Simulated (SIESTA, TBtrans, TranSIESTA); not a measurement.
# Transport through 7 atomic layers of GaAs(001), As-terminated, between Ag(100) leads (relaxed at zero bias, lead layers held), part 3 of 4

Which level of theory is enough for the transmission of 7 atomic layers of GaAs(001), As-terminated, between Ag(100) leads (relaxed at zero bias, lead layers held)? The current runs along the third cell vector; the first and last atoms are layers of the leads.

SIESTA 5.4.2, TranSIESTA 5.4.2 and TBtrans 5.4.2; PBE, numerical atomic orbitals (DZP), PseudoDojo norm-conserving files converted to PSML; other levels are named step by step (the session's first sound run).

So far, conductance (G₀): step 5 (T(E) at 0 V) 0.154. Also open channels of the lead: step 5 1.84.

## Step 6: The junction at zero bias, case periodic cell

This step: PBE, numerical atomic orbitals (DZP), PseudoDojo norm-conserving files converted to PSML; periodic run of the junction (SIESTA 5.4.2).

Changed here: periodic cell. A periodic run needs no contour and no self-energies in its cycle; at zero bias it agrees with the open one where the leads screen well.

File DEV.fdf:

```
SystemLabel DEV
NumberOfAtoms 33
NumberOfSpecies 3
%block ChemicalSpeciesLabel
  1 47 Ag
  2 33 As
  3 31 Ga
%endblock ChemicalSpeciesLabel
LatticeConstant 1.0 Ang
%block LatticeVectors
  4.150000 0.000000 0.000000
  0.000000 4.150000 0.000000
  0.000000 0.000000 36.881626
%endblock LatticeVectors
AtomicCoordinatesFormat Ang
%block AtomicCoordinatesAndAtomicSpecies
  0.000000 0.000000 1.037500 1
  2.075000 2.075000 1.037500 1
  2.075000 0.000000 3.112500 1
  0.000000 2.075000 3.112500 1
  0.000000 0.000000 5.187500 1
  2.075000 2.075000 5.187500 1
  2.075000 0.000000 7.262500 1
  0.000000 2.075000 7.262500 1
  -0.000000 0.000000 9.331984 1
  2.075000 2.075000 9.315241 1
  2.075000 -0.000000 11.273173 1
  0.000000 2.075000 11.503362 1
  -0.000000 0.000000 13.172940 2
  2.075000 0.000000 14.614637 3
  2.075000 2.075000 16.009244 2
  0.000000 2.075000 17.403335 3
  -0.000000 -0.000000 18.797864 2
  2.075000 -0.000000 20.193042 3
  2.075000 2.075000 21.634098 2
  2.075000 0.000000 23.536852 1
  0.000000 2.075000 23.306072 1
  -0.000000 -0.000000 25.492408 1
  2.075000 2.075000 25.479023 1
  2.075000 -0.000000 27.551442 1
  0.000000 2.075000 27.550802 1
  0.000000 0.000000 29.619126 1
  2.075000 2.075000 29.619126 1
  2.075000 0.000000 31.694126 1
  0.000000 2.075000 31.694126 1
  0.000000 0.000000 33.769126 1
  2.075000 2.075000 33.769126 1
  2.075000 0.000000 35.844126 1
  0.000000 2.075000 35.844126 1
%endblock AtomicCoordinatesAndAtomicSpecies
XC.Functional GGA
XC.Authors PBE
PAO.BasisSize DZP
PAO.EnergyShift 0.01 Ry
PAO.SplitNorm 0.15
Mesh.Cutoff 300 Ry
ElectronicTemperature 300 K
Spin non-polarized
MaxSCFIterations 200
SCF.MustConverge true
SCF.DM.Tolerance 0.0001
SCF.H.Tolerance 0.001 eV
SCF.Mixer.Method Pulay
SCF.Mixer.Weight 0.05
SCF.Mixer.History 10
WriteMullikenPop 1
%block kgrid.MonkhorstPack
  6 0 0 0.0
  0 6 0 0.0
  0 0 2 0.0
%endblock kgrid.MonkhorstPack
%block TS.Elecs
  Left
  Right
%endblock TS.Elecs
%block TS.Elec.Left
  HS ELEC.TSHS
  DM-init bulk
  chemical-potential Left
  semi-inf-direction -A3
  electrode-position 1
  bulk true
  Eta 0.0001 eV
  Out-of-core true
  tbt.Out-of-core false
%endblock TS.Elec.Left
%block TS.Elec.Right
  HS ELEC.TSHS
  DM-init bulk
  chemical-potential Right
  semi-inf-direction +A3
  electrode-position end -1
  bulk true
  Eta 0.0001 eV
  Out-of-core true
  tbt.Out-of-core false
%endblock TS.Elec.Right
%block TS.ChemPots
  Left
  Right
%endblock TS.ChemPots
%block TS.ChemPot.Left
  mu V/2
  contour.eq
    begin
      C-Left
      T-Left
    end
%endblock TS.ChemPot.Left
%block TS.Contour.C-Left
  part circle
  from -110.0 eV + V/2 to -10 kT + V/2
  points 40
  method g-legendre
%endblock TS.Contour.C-Left
%block TS.Contour.T-Left
  part tail
  from prev to inf
  points 10
  method g-fermi
%endblock TS.Contour.T-Left
%block TS.ChemPot.Right
  mu -V/2
  contour.eq
    begin
      C-Right
      T-Right
    end
%endblock TS.ChemPot.Right
%block TS.Contour.C-Right
  part circle
  from -110.0 eV - V/2 to -10 kT - V/2
  points 40
  method g-legendre
%endblock TS.Contour.C-Right
%block TS.Contour.T-Right
  part tail
  from prev to inf
  points 10
  method g-fermi
%endblock TS.Contour.T-Right
TS.Elecs.Neglect.Principal true
TS.Contours.Eq.Pole 2.5 eV
%block TS.Contours.nEq
  neq
%endblock TS.Contours.nEq
%block TS.Contour.nEq.neq
  part line
  from -|V|/2 - 5 kT to |V|/2 + 5 kT
  delta 0.02 eV
  method mid-rule
%endblock TS.Contour.nEq.neq
Diag.ParallelOverK true
SaveElectrostaticPotential true
DM.UseSaveDM true
SolutionMethod diagon
TS.HS.Save true
```

Started as:

```sh
$ OMP_NUM_THREADS=1 mpirun -n 4 siesta DEV.fdf > periodic.scf0.out
```

Output:

```text
[...]
initatomlists: Number of atoms, orbitals, and projectors:     33   620   594
siesta: k-grid: Number of k-points = 46
Attempting to read DM from file... Failed...
InitMesh: MESH = 48 x 48 x 400 = 921600
[...]
iscf     Eharris(eV)        E_KS(eV)     FreeEng(eV)     dDmax    Ef(eV) dHmax(eV)
[...]
scf:   22  -127426.103745  -127426.103728  -127426.123508  0.000295 -2.573961  0.005967
   scf:   23  -127426.103750  -127426.103740  -127426.123513  0.000482 -2.574385  0.004012
   scf:   24  -127426.103746  -127426.103743  -127426.123516  0.000320 -2.574724  0.001966
   scf:   25  -127426.103743  -127426.103743  -127426.123516  0.000029 -2.574732  0.000722
[...]
SCF Convergence by DM+H criterion
max |DM_out - DM_in|         :     0.0000294160
max |H_out - H_in|      (eV) :     0.0007220964
SCF cycle converged after 25 iterations
siesta:         Total = -127426.103743
siesta:         Fermi =      -2.574732
Job completed
```

Elapsed: 4.5 min, on 4 MPI ranks of Arm Neoverse V2, shared host; peak memory 1.5 GiB.

Counted from each run's Fermi level, the end layer's on-site energies lie 0.0073 eV from those of the bulk electrode, a small step on average.

## Step 7: T(E) at 0 V, case periodic cell

This step: PBE, numerical atomic orbitals (DZP), PseudoDojo norm-conserving files converted to PSML; Hamiltonian of the periodic cell between leads' self-energies (TBtrans 5.4.2).

File TBT.fdf:

```
TS.Voltage 0 eV
TBT.HS DEV.TSHS
%block TBT.k
  12 0 0 0.0
  0 12 0 0.0
  0 0 1 0.0
%endblock TBT.k
%block TBT.Contour.line
  from -0.62 eV to 0.62 eV
  delta 0.04 eV
  method mid-rule
%endblock TBT.Contour.line
TBT.T.Bulk true
TBT.DOS.Gf true
TBT.T.Eig 0
TBT.Elecs.Eta 0.0001 eV
%include DEV.fdf
```

Started as:

```sh
$ OMP_NUM_THREADS=1 mpirun -n 4 tbtrans TBT.fdf > periodic.tbt0.out
```

Output:

```text
[set-up: chosen lines alone; mixer, timer, moment and ruler lines and repeats of a warning are left out throughout]
                           *  WELCOME TO TBtrans  *
reinit: Reading from file TBT.fdf
reinit: System Label: DEV
tbt: Number of transport k-points = 74
tbt: Electronic temperature (reference)             =  300.0000 K
tbt: No applied bias
tbt:           >> Electrodes <<
tbt: >> Left
tbt:   Chemical shift                               =    0.000000 eV
tbt:   Electronic temperature                       =  300.000000 K
[...]
tbt:   Electronic temperature                       =  300.000000 K
tbt:   Electrode self-energy imaginary Eta          =  0.1000E-03 eV
ts:              >> TBtrans contour <<
 Left principal cell is perfect!
 Right principal cell is perfect!
Region (17): [A]-device
  [ 9 -- 25 ]
  [ 1 -- 8 ]
  [ 9 -- 14 ]
  [ 26 -- 33 ]
  [ 19 -- 25 ]
Region (3): [TRI] device region
tbt: [memory] sum of electrode and sparse: 12.906 MB
tbt: Estimated file size of DEV.TBT.nc: 5.461 MB
[...]
Currents (ensure entire Fermi function window):
Left -> Right, V [V] / I [A]:  0.00000     V /  0.00000     A
Left -> Right, V [V] / P [W]:  0.00000     V /  0.00000     W
```

Run time: 3.3 min. Hardware: 4 MPI ranks; peak memory 0.23 GiB.

One spin. The transmission by energy, zero at the Fermi level:

```
energy (eV)  transmission
     -0.600         0.243
     -0.480         0.178
     -0.320         0.187
     -0.200         0.147
     -0.080         0.139
      0.000         0.165
      0.080         0.156
      0.120         0.173
      0.200         0.151
      0.240         0.181
      0.320         0.194
      0.480         0.189
      0.600         0.206
```

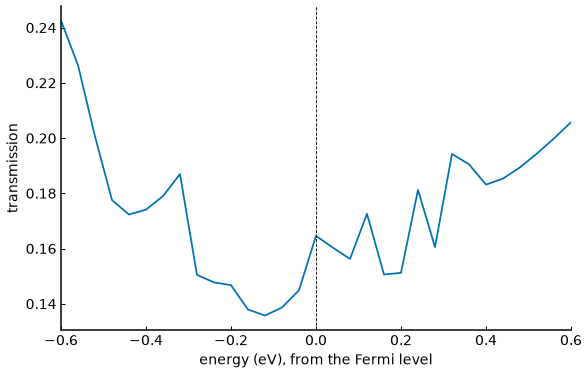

Transmission against energy.

The conductance is 0.156 G0, 1.3 % over that of the case PBE, DZP. Per area that is a resistance of 0.0142 Ω µm², or 13.0 fΩ m² once the contact resistance of the lead's 1.838 channels (thermal mean) is taken off.

## Step 8: Self-consistent junction, 0 V, case basis SZP, periodic cell

This step: PBE, numerical atomic orbitals (SZP), PseudoDojo norm-conserving files converted to PSML; periodic run of the junction (SIESTA 5.4.2).

Changed here: basis SZP, periodic cell. A smaller basis is cheaper as a rule and a larger one more complete; the conductance shows what that is worth. The electrode was run again at this level first.

Changes to DEV.fdf since step 6:

```diff
@@ -52,3 +52,3 @@
 XC.Authors PBE
-PAO.BasisSize DZP
+PAO.BasisSize SZP
 PAO.EnergyShift 0.01 Ry
```

Started as:

```sh
$ OMP_NUM_THREADS=1 mpirun -n 4 siesta DEV.fdf > szp.scf0.out
```

Output:

```text
[...]
initatomlists: Number of atoms, orbitals, and projectors:     33   436   594
siesta: k-grid: Number of k-points = 46
Attempting to read DM from file... Failed...
InitMesh: MESH = 48 x 48 x 400 = 921600
[...]
iscf     Eharris(eV)        E_KS(eV)     FreeEng(eV)     dDmax    Ef(eV) dHmax(eV)
[...]
scf:   26  -127417.942040  -127417.942038  -127417.962192  0.000037 -2.617697  0.001418
   scf:   27  -127417.942040  -127417.942040  -127417.962192  0.000039 -2.617826  0.001512
   scf:   28  -127417.942040  -127417.942040  -127417.962192  0.000020 -2.617884  0.001028
   scf:   29  -127417.942040  -127417.942040  -127417.962192  0.000021 -2.617911  0.000637
[...]
SCF Convergence by DM+H criterion
max |DM_out - DM_in|         :     0.0000206320
max |H_out - H_in|      (eV) :     0.0006365079
SCF cycle converged after 29 iterations
siesta:         Total = -127417.942040
siesta:         Fermi =      -2.617911
Job completed
```

Wall time 2.3 min (4 MPI ranks); peak memory 1.2 GiB.

Counted from each run's Fermi level, the end layer's on-site energies lie 0.0027 eV from those of the bulk electrode, a small step on average. The largest force on an atom between the electrode layers is 0.36 eV/Å.

## Step 9: T(E) at 0 V, case basis SZP, periodic cell

This step: PBE, numerical atomic orbitals (SZP), PseudoDojo norm-conserving files converted to PSML; Hamiltonian of the periodic cell between leads' self-energies (TBtrans 5.4.2).

TBT.fdf is that of step 7.

Started as:

```sh
$ OMP_NUM_THREADS=1 mpirun -n 4 tbtrans TBT.fdf > szp.tbt0.out
```

Output:

```text
[set-up: chosen lines alone; mixer, timer, moment and ruler lines and repeats of a warning are left out throughout]
                           *  WELCOME TO TBtrans  *
reinit: Reading from file TBT.fdf
reinit: System Label: DEV
tbt: Number of transport k-points = 74
tbt: Electronic temperature (reference)             =  300.0000 K
tbt: No applied bias
tbt:           >> Electrodes <<
tbt: >> Left
tbt:   Chemical shift                               =    0.000000 eV
tbt:   Electronic temperature                       =  300.000000 K
[...]
tbt:   Electronic temperature                       =  300.000000 K
tbt:   Electrode self-energy imaginary Eta          =  0.1000E-03 eV
ts:              >> TBtrans contour <<
 Left principal cell is perfect!
 Right principal cell is perfect!
Region (17): [A]-device
  [ 9 -- 25 ]
  [ 1 -- 8 ]
  [ 9 -- 14 ]
  [ 26 -- 33 ]
  [ 19 -- 25 ]
Region (3): [TRI] device region
tbt: [memory] sum of electrode and sparse: 8.081 MB
tbt: Estimated file size of DEV.TBT.nc: 3.850 MB
[...]
Currents (ensure entire Fermi function window):
Left -> Right, V [V] / I [A]:  0.00000     V /  0.00000     A
Left -> Right, V [V] / P [W]:  0.00000     V /  0.00000     W
```

It took 67 s on 4 MPI ranks; peak memory 0.21 GiB.

One spin. The transmission by energy, zero at the Fermi level:

```
energy (eV)  transmission
     -0.600         0.227
     -0.520         0.177
     -0.440         0.187
     -0.400         0.159
     -0.320         0.179
     -0.240         0.144
     -0.160         0.125
     -0.120         0.125
     -0.040         0.137
      0.000         0.155
      0.040         0.149
      0.120         0.147
      0.160         0.137
      0.240         0.155
      0.320         0.169
      0.400         0.168
      0.440         0.171
      0.520         0.181
      0.600         0.193
```

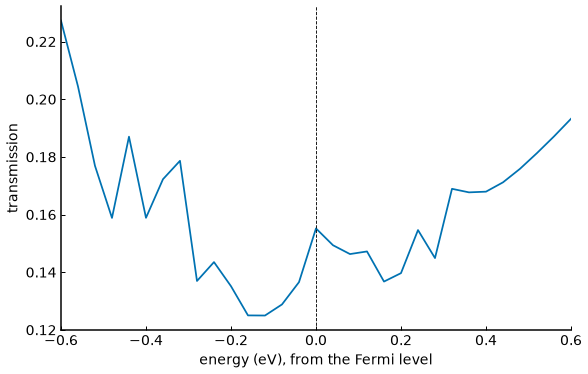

Transmission, plotted against energy.

The conductance is 0.146 G0, 5.1 % under that of the case PBE, DZP. Per area that is a resistance of 0.0152 Ω µm², or 14.0 fΩ m² once the contact resistance of the lead's 1.840 channels (thermal mean) is taken off.

## Step 10: Self-consistent junction, 0 V, case functional LDA, periodic cell

This step: LDA, numerical atomic orbitals (DZP), PseudoDojo norm-conserving files converted to PSML; periodic run of the junction (SIESTA 5.4.2).

Changed here: functional LDA, periodic cell. The functional moves the levels of the channel against the Fermi level. The electrode was run again at this level first.

Changes to DEV.fdf since step 8:

```diff
@@ -50,5 +50,5 @@
 %endblock AtomicCoordinatesAndAtomicSpecies
-XC.Functional GGA
-XC.Authors PBE
-PAO.BasisSize SZP
+XC.Functional LDA
+XC.Authors PW92
+PAO.BasisSize DZP
 PAO.EnergyShift 0.01 Ry
```

Started as:

```sh
$ OMP_NUM_THREADS=1 mpirun -n 4 siesta DEV.fdf > lda.scf0.out
```

Output:

```text
[...]
initatomlists: Number of atoms, orbitals, and projectors:     33   620   594
siesta: k-grid: Number of k-points = 46
Attempting to read DM from file... Failed...
InitMesh: MESH = 48 x 48 x 400 = 921600
[...]
iscf     Eharris(eV)        E_KS(eV)     FreeEng(eV)     dDmax    Ef(eV) dHmax(eV)
[...]
scf:   24  -127381.894235  -127381.894235  -127381.913743  0.000070 -2.956521  0.001567
   scf:   25  -127381.894234  -127381.894234  -127381.913743  0.000021 -2.956576  0.001107
   scf:   26  -127381.894233  -127381.894234  -127381.913743  0.000023 -2.956611  0.001138
   scf:   27  -127381.894231  -127381.894232  -127381.913743  0.000029 -2.956636  0.000813
[...]
SCF Convergence by DM+H criterion
max |DM_out - DM_in|         :     0.0000291692
max |H_out - H_in|      (eV) :     0.0008128022
SCF cycle converged after 27 iterations
siesta:         Total = -127381.894232
siesta:         Fermi =      -2.956636
Job completed
```

Run time: 4.9 min. Hardware: 4 MPI ranks; peak memory 1.4 GiB.

Counted from each run's Fermi level, the end layer's on-site energies lie 0.0093 eV from those of the bulk electrode, a small step on average. The largest force on an atom between the electrode layers is 0.33 eV/Å.

## Step 11: Transmission at zero bias, case functional LDA, periodic cell

This step: LDA, numerical atomic orbitals (DZP), PseudoDojo norm-conserving files converted to PSML; Hamiltonian of the periodic cell between leads' self-energies (TBtrans 5.4.2).

TBT.fdf is that of step 9.

Started as:

```sh
$ OMP_NUM_THREADS=1 mpirun -n 4 tbtrans TBT.fdf > lda.tbt0.out
```

Output:

```text
[set-up: chosen lines alone; mixer, timer, moment and ruler lines and repeats of a warning are left out throughout]
                           *  WELCOME TO TBtrans  *
reinit: Reading from file TBT.fdf
reinit: System Label: DEV
tbt: Number of transport k-points = 74
tbt: Electronic temperature (reference)             =  300.0000 K
tbt: No applied bias
tbt:           >> Electrodes <<
tbt: >> Left
tbt:   Chemical shift                               =    0.000000 eV
tbt:   Electronic temperature                       =  300.000000 K
[...]
tbt:   Electronic temperature                       =  300.000000 K
tbt:   Electrode self-energy imaginary Eta          =  0.1000E-03 eV
ts:              >> TBtrans contour <<
 Left principal cell is perfect!
 Right principal cell is perfect!
Region (17): [A]-device
  [ 9 -- 25 ]
  [ 1 -- 8 ]
  [ 9 -- 14 ]
  [ 26 -- 33 ]
  [ 19 -- 25 ]
Region (3): [TRI] device region
tbt: [memory] sum of electrode and sparse: 12.358 MB
tbt: Estimated file size of DEV.TBT.nc: 5.461 MB
[...]
Currents (ensure entire Fermi function window):
Left -> Right, V [V] / I [A]:  0.00000     V /  0.00000     A
Left -> Right, V [V] / P [W]:  0.00000     V /  0.00000     W
```

Run time: 3.3 min. Hardware: 4 MPI ranks; peak memory 0.23 GiB.

One spin. Transmission against energy, zero at the Fermi level:

```
energy (eV)  transmission
     -0.600         0.267
     -0.480         0.214
     -0.400         0.210
     -0.320         0.196
     -0.280         0.204
     -0.200         0.171
     -0.080         0.159
      0.000         0.169
      0.080         0.186
      0.160         0.208
      0.200         0.187
      0.280         0.215
      0.320         0.197
      0.480         0.223
      0.600         0.239
```

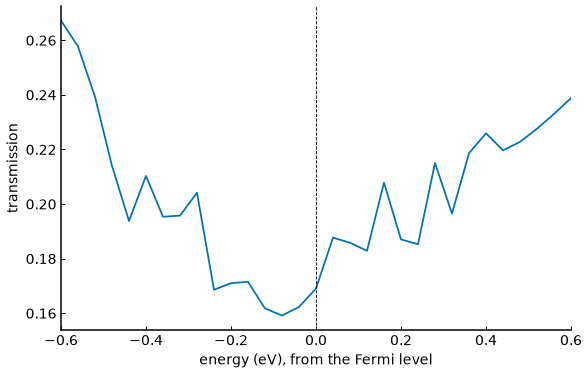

Transmission, plotted against energy.

The conductance is 0.173 G0, 12 % over that of the case PBE, DZP. Per area that is a resistance of 0.0129 Ω µm², or 11.7 fΩ m² once the contact resistance of the lead's 1.839 channels (thermal mean) is taken off.

## Step 12: The junction at zero bias

This step: PBE, numerical atomic orbitals (DZP), PseudoDojo norm-conserving files converted to PSML; periodic run of the junction (SIESTA 5.4.2).

 The transverse mesh named in this case acts in the transmission step alone.

Changes to DEV.fdf since step 10:

```diff
@@ -50,4 +50,4 @@
 %endblock AtomicCoordinatesAndAtomicSpecies
-XC.Functional LDA
-XC.Authors PW92
+XC.Functional GGA
+XC.Authors PBE
 PAO.BasisSize DZP
```

Started as:

```sh
$ OMP_NUM_THREADS=1 mpirun -n 4 siesta DEV.fdf > dense.scf0.out
```

Output:

```text
[...]
initatomlists: Number of atoms, orbitals, and projectors:     33   620   594
siesta: k-grid: Number of k-points = 46
Attempting to read DM from file... Failed...
InitMesh: MESH = 48 x 48 x 400 = 921600
[...]
iscf     Eharris(eV)        E_KS(eV)     FreeEng(eV)     dDmax    Ef(eV) dHmax(eV)
[...]
scf:   22  -127426.103745  -127426.103728  -127426.123508  0.000295 -2.573961  0.005967
   scf:   23  -127426.103750  -127426.103740  -127426.123513  0.000482 -2.574385  0.004012
   scf:   24  -127426.103746  -127426.103743  -127426.123516  0.000320 -2.574724  0.001966
   scf:   25  -127426.103743  -127426.103743  -127426.123516  0.000029 -2.574732  0.000722
[...]
SCF Convergence by DM+H criterion
max |DM_out - DM_in|         :     0.0000294160
max |H_out - H_in|      (eV) :     0.0007220964
SCF cycle converged after 25 iterations
siesta:         Total = -127426.103743
siesta:         Fermi =      -2.574732
Job completed
```

The job ended after 4.5 min (4 MPI ranks; peak memory 1.5 GiB).

Counted from each run's Fermi level, the end layer's on-site energies lie 0.0073 eV from those of the bulk electrode, a small step on average.

(Part 3 of 4 ends here.)

[Logs are printed without paths, hosts, clocks, repeated set-up lines and the standing remarks that a program may print on its own settings, such as how far it seeks lower states.]

[Hosts, paths, dates, database ids (printed as entryN), source tags and the programs' standing remarks are cut or masked in the printed files.]

[The hand estimate by Mott's formula is printed only where it lies within 25 % of the full integral.]
